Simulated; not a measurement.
A series of calculations on GeH3O2ClF2

**1. Relaxation**

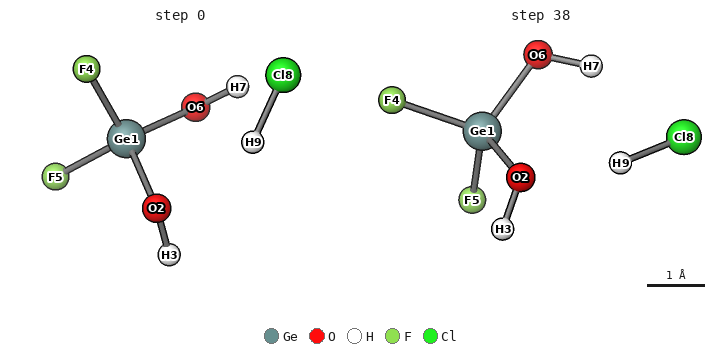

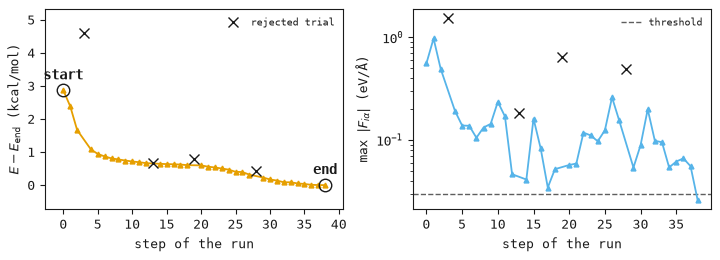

First and last geometry of a relaxation of GeH$_{3}$O$_{2}$ClF$_{2}$, with the history of the run. A ball-and-stick model, seen from a free direction.

The run was meant to prepare an end point of a later path (reaction) calculation, from a guessed geometry; whether the relaxed structure still is that end point isn't judged here.

All numbers below come from an electronic-structure code, RKS BLYP-D4/def2-SVP. Set-up: no spin polarisation; force threshold 0.03 eV/Å; at most 50 steps.

> What do the curves and the structures tell?

It converged. The largest move after the best rigid fit is that of Cl8, 1.55 Å. By element the largest moves are Cl 1.55 Å, F 1.29 Å, O 1.20 Å, H 1.08 Å, Ge 0.15 Å. Near-neighbour distances that change, for instance: Ge1–Cl8 3.427 → 3.690 Å, Ge1–O2 1.782 → 1.804 Å, Ge1–O6 1.767 → 1.754 Å, Cl8–H9 1.341 → 1.332 Å. Bond angles that change, for instance: F5–Ge1–O6 105.7° → 114.9°, F4–Ge1–O6 114.8° → 109.1°, O2–Ge1–F4 105.0° → 110.3°. Among other motions, groups turn about Ge1–O6 by about 90°, Ge1–O2 by about 90°. Over 34 accepted moves (38 points after the start) the energy falls by 2.86 kcal/mol. Largest force component: 0.56 eV/Å at the start, 0.026 eV/Å at the end. The line search rejected the trial steps at points 3, 13, 19, 28 of the run, counted from 0.

```
step  E − E(0), kcal/mol  largest force component, eV/Å      note
   0                0.00                         0.5596          
   1               -0.48                         0.9774          
   2               -1.20                         0.4931          
   3                1.73                         1.5517  rejected
   4               -1.78                         0.1922          
   5               -1.92                         0.1386          
   6               -2.00                         0.1377          
   7               -2.05                         0.1053          
   8               -2.09                         0.1325          
   9               -2.12                         0.1438          
  10               -2.15                         0.2358          
  11               -2.17                         0.1699          
  13               -2.19                         0.1843  rejected
  14               -2.22                         0.0413          
  16               -2.23                         0.0831          
  17               -2.24                         0.0345          
  19               -2.08                         0.6497  rejected
  20               -2.27                         0.0571          
  22               -2.33                         0.1182          
  23               -2.36                         0.1110          
  25               -2.46                         0.1245          
  26               -2.47                         0.2608          
  28               -2.45                         0.4954  rejected
  29               -2.63                         0.0540          
  31               -2.72                         0.1995          
  32               -2.78                         0.0984          
  34               -2.81                         0.0541          
  35               -2.83                         0.0618          
  37               -2.86                         0.0556          
  38               -2.86                         0.0258
```

Limits of the set-up: the start holds two separate molecules, 2.2 Å apart at their closest, whose relative position is a soft coordinate.

**2. Relaxation**

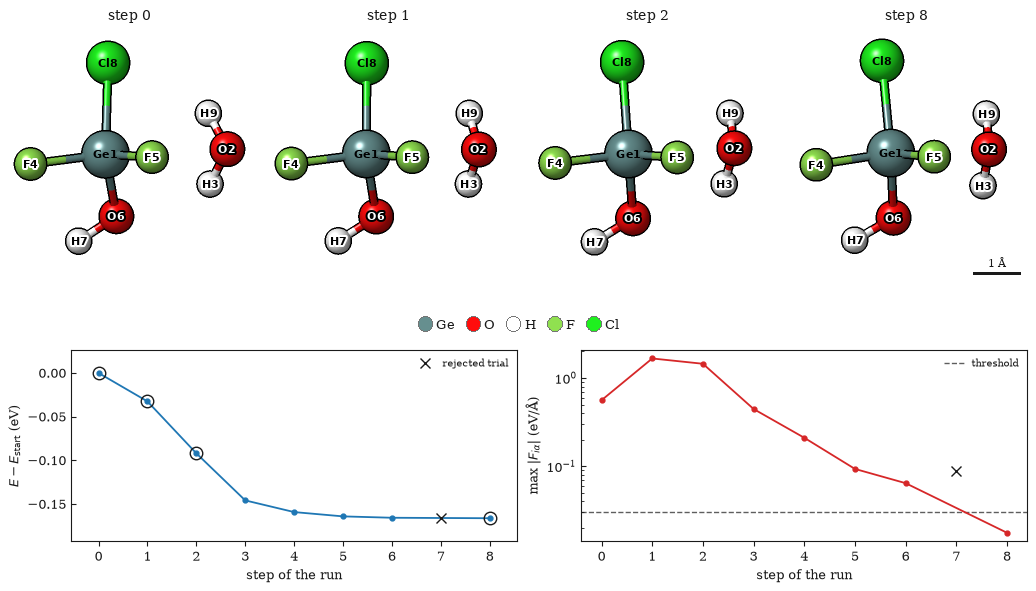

Frames of a relaxation of GeH3O2ClF2, marked on the history of the run. A ball-and-stick model, seen at a tilt.

The run was meant to prepare an end point of a later path (reaction) calculation, from a guessed geometry; whether the relaxed structure still is that end point isn't judged here.

Computed with an electronic-structure code, RKS BLYP-D4/def2-SVP. (no spin polarisation; force threshold 0.03 eV/Å; at most 50 steps)

Describe the path.

Answer. The largest move after the best rigid fit is that of O2, 0.39 Å. Largest moves by element: O 0.39 Å, Ge 0.22 Å, F 0.20 Å, H 0.15 Å, Cl 0.08 Å. Among the contacts that change: Ge1–O2 2.959 → 2.357 Å, Ge1–Cl8 2.203 → 2.185 Å, Ge1–F4 1.750 → 1.765 Å, Ge1–O6 1.784 → 1.798 Å. Bond angles that change, for instance: F4–Ge1–O6 104.9° → 98.7°, F4–Ge1–Cl8 106.4° → 101.4°, O6–Ge1–Cl8 113.5° → 118.6°. After 7 accepted moves (8 points after the start) the energy has fallen by 0.166 eV. Largest force component: 0.56 eV/Å at the start, 0.018 eV/Å at the end. The line search rejected the trial step at point 7 of the run, counted from 0. From step 0 to 1: O2 moves most (0.20 Å), energy −0.033 eV. From step 1 to 2: F5 moves most (0.18 Å), energy −0.059 eV. From step 2 to 8: O2 moves most (0.10 Å), energy −0.074 eV.

| step | E − E(0), eV | largest force component, eV/Å | note |
| --- | --- | --- | --- |
| 0 | 0.0000 | 0.5608 |  |
| 1 | -0.0325 | 1.6671 |  |
| 2 | -0.0920 | 1.4516 |  |
| 3 | -0.1458 | 0.4459 |  |
| 4 | -0.1592 | 0.2105 |  |
| 5 | -0.1641 | 0.0933 |  |
| 6 | -0.1657 | 0.0644 |  |
| 7 | -0.1656 | 0.0885 | rejected |
| 8 | -0.1662 | 0.0176 |  |

Limits of the set-up: the start holds two separate molecules, 2.3 Å apart at their closest, whose relative position is a soft coordinate.

**3. Path**

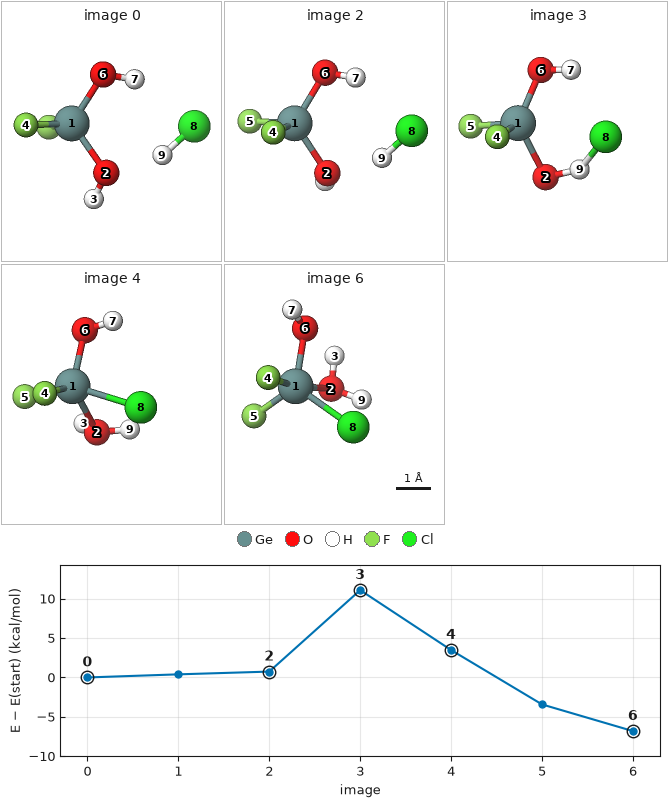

A search for the minimum-energy path of GeH$_{3}$O$_{2}$ClF$_{2}$ by the nudged elastic band. Images are numbered from 0 (start) to 6 (end). Style: ball-and-stick. Shown face on.

All numbers below come from an electronic-structure code, RKS BLYP-D4/def2-SVP. Settings: 5 movable images; climbing image; force threshold 0.05 eV/Å; iteration limit 60; starting path through a guess of the saddle point.

Describe the mechanism and the energy profile.

Answer. The highest point, image 3, lies 11.1 kcal/mol above the start and 17.9 kcal/mol above the end; the end is at −6.8 kcal/mol relative to the start. Breaking: Cl8–H9 (1.33 → 1.67 at the top → 2.66 Å). Forming: Ge1–Cl8 (3.69 → 2.79 at the top → 2.19 Å), O2–H9 (1.80 → 1.15 at the top → 0.98 Å). The band converged in 20 iterations. The largest component of the band force went from 140 to 0.037 eV/Å. The climbing image converged on the top of the path. Its vibrational analysis gives one imaginary mode (335i cm⁻¹), as a transition state must have.

The run took 2.6 min on 4 threads of Arm Neoverse V1, with other jobs on the host, peak memory 0.19 GiB.
